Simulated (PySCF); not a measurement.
**SbH2Cl (SMILES [H][Sb]([H])[Cl]): levels of theory compared**

Aim: a comparison of 4 runs (B2PLYP/STO-3G, B3LYP/STO-3G, UPBE0/STO-3G, r2SCAN/STO-3G) of SbH2Cl. The job is set up through a Python script.

The results are computed with PySCF 2.14.0.

3 further runs of the same task are left out: 3 set aside as unsound or not needed.

## 1. Starting point

SbH2Cl has 4 atoms, charge 0, and is taken as a singlet. SMILES: `[H][Sb]([H])[Cl]`. The Sb1–H3 distance was set to 2.043 Å, away from the relaxed value.

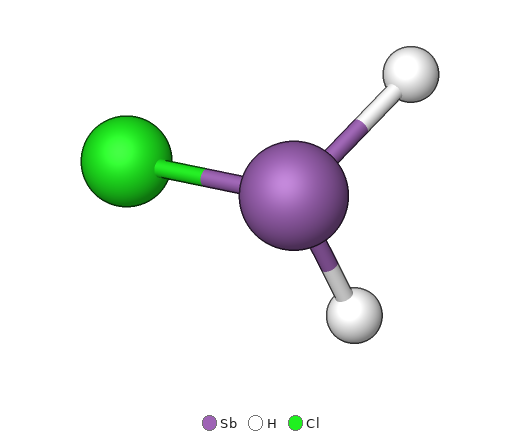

The structure, seen from a chosen angle (antimony purple, hydrogen white, chlorine green).

## 2. The energy at B2PLYP/STO-3G (run 1)

Contents of calc.py:

```python
from pyscf import gto, dft, mp

mol = gto.Mole()
mol.atom = '''
Sb     0.346723    -0.247764     1.917460
H      2.980661    -0.234290     0.069194
H     -1.077201     2.529172    -0.355779
Cl    -1.538203    -3.435618    -0.494228
'''
mol.basis = 'sto-3g'
mol.unit = 'bohr'
mol.max_memory = 1860
mol.verbose = 3
mol.build()

ks = dft.RKS(mol, xc='0.53*HF + 0.47*B88, 0.73*LYP')
ks.grids.level = 5
ks.conv_tol = 1e-10
ks.kernel()
if not ks.converged:
    ks = ks.newton().run(ks.mo_coeff, ks.mo_occ)

pt = mp.MP2(ks, frozen=23).run()
e_tot = ks.e_tot + 0.27 * pt.e_corr
print('PT2 part  %.8f' % (0.27 * pt.e_corr))
print('E = %.10f Eh' % e_tot)
```

Started as:

```console
$ OMP_NUM_THREADS=1 python calc.py
```

What it wrote:

```text
converged SCF energy = -6709.14677137099
E(RMP2) = -6709.20636495501  E_corr = -0.0595935840191863
E(SCS-RMP2) = -6709.21702927358  E_corr = -0.0702579025864642
PT2 part  -0.01609027
E = -6709.1628616387 Eh
```

Run time: 4.5 s. Hardware: 1 thread of Arm Neoverse V1, shared host; peak memory 0.27 GiB.

## 3. The energy at B3LYP/STO-3G (run 2)

Contents of job.py:

```python
from pyscf import gto, dft

system = gto.M(
    atom='Sb 0.183478 -0.131111 1.014676; H 1.577298 -0.123981 0.036616; H -0.570030 1.338380 -0.188270; Cl -0.813982 -1.818051 -0.261534',
    verbose=3,
    max_memory=1860,
    basis='sto-3g',
    spin=0,
)

mf = dft.RKS(system, xc='b3lyp')
mf.grids.level = 5
mf.conv_tol = 1e-10
mf.kernel()
if not mf.converged:
    mf = mf.newton().run(mf.mo_coeff, mf.mo_occ)

etot = mf.e_tot
print(f'total energy: {etot:.8f} hartree')
```

Started as:

```console
$ OMP_NUM_THREADS=1 python job.py
```

What it wrote:

```text
converged SCF energy = -6709.81368592124
total energy: -6709.81368592 hartree
```

Wall time 4.8 s (1 thread of Arm Neoverse V1, shared host); peak memory 0.27 GiB.

## 4. A single-point energy at UPBE0/STO-3G (run 3)

Contents of run.py:

```python
from pyscf import gto, dft

molecule = gto.Mole()
molecule.atom = '''
Sb     0.346723    -0.247764     1.917460
H      2.980661    -0.234290     0.069194
H     -1.077201     2.529172    -0.355779
Cl    -1.538203    -3.435618    -0.494228
'''
molecule.basis = 'sto-3g'
molecule.charge = 0
molecule.unit = 'bohr'
molecule.verbose = 3
molecule.max_memory = 1860
molecule.build()

ks = dft.UKS(molecule, xc='pbe0')
ks.grids.level = 5
ks.conv_tol = 1e-10
ks.kernel()
if not ks.converged:
    ks = ks.newton().run(ks.mo_coeff, ks.mo_occ)
for _ in range(3):
    mo, _, stable, _ = ks.stability(return_status=True)
    if stable:
        break
    ks.kernel(ks.make_rdm1(mo, ks.mo_occ))

e_tot = ks.e_tot
print('E(%s) = %.9f' % ('PBE0', e_tot))
```

Started as:

```console
$ OMP_NUM_THREADS=1 python run.py
```

What it wrote:

```text
converged SCF energy = -6709.40371382939  <S^2> = 1.563194e-13  2S+1 = 1
<class 'pyscf.dft.uks.UKS'> wavefunction is stable in the internal stability analysis
E(PBE0) = -6709.403713829
```

It took 24 s on 1 thread of Arm Neoverse V1, shared host; peak memory 0.37 GiB.

## 5. The energy at r2SCAN/STO-3G (run 4)

Contents of input.py:

```python
from pyscf import gto, dft

mol = gto.M(
    atom=[
    ('Sb', (0.183478, -0.131111, 1.014676)),
    ('H', (1.577298, -0.123981, 0.036616)),
    ('H', (-0.570030, 1.338380, -0.188270)),
    ('Cl', (-0.813982, -1.818051, -0.261534)),
],
    basis='sto-3g',
    max_memory=1860,
    verbose=3,
)

myscf = dft.RKS(mol)
myscf.xc = 'r2scan'
myscf.conv_tol = 1e-10
myscf.grids.level = 5
myscf.kernel()
if not myscf.converged:
    myscf = myscf.newton().run(myscf.mo_coeff, myscf.mo_occ)

energy = myscf.e_tot
print('Final energy', energy)
```

Started as:

```console
$ OMP_NUM_THREADS=1 python input.py
```

What it wrote:

```text
converged SCF energy = -6709.99823444225
Final energy -6709.998234442254
```

It took 6.9 s on 1 thread of Arm Neoverse V1, shared host; peak memory 0.28 GiB.

## 6. Overview of the runs

```csv
run,level,frozen core orbitals,follow instability,energy (Eh),dipole moment (D),HOMO energy (eV),LUMO energy (eV),wall time
1,B2PLYP/STO-3G,23,–,-6709.162862,2.69,-6.10,3.13,4.5 s
2,B3LYP/STO-3G,–,–,-6709.813686,2.48,-5.03,1.41,4.8 s
3,UPBE0/STO-3G,–,yes,-6709.403714,2.56,-5.23,1.59,24 s
4,r2SCAN/STO-3G,–,–,-6709.998234,2.44,-4.34,0.86,6.9 s
```

## 7. Results

```
            quantity           value
 run 4: total energy  -6709.99823 Eh
run 4: dipole moment          2.44 D
  run 4: HOMO energy        -4.34 eV
  run 4: LUMO energy         0.86 eV
run 4: HOMO–LUMO gap         5.20 eV
```

What this shows: The dipole moment (its size) runs from 2.44 D (r2SCAN/STO-3G) to 2.69 D (B2PLYP/STO-3G). A double hybrid's value is that of its SCF part. The HOMO–LUMO gap runs from 5.20 eV (r2SCAN/STO-3G) to 9.23 eV (B2PLYP/STO-3G). Totals of different functionals can't be ranked against each other. In runs 1, 2, 3, 4 the basis is minimal, so the values are rough. In runs 1, 2, 3, 4 relativity is left out where basis or elements ask for it. All runs together took 40 s, the longest 24 s.
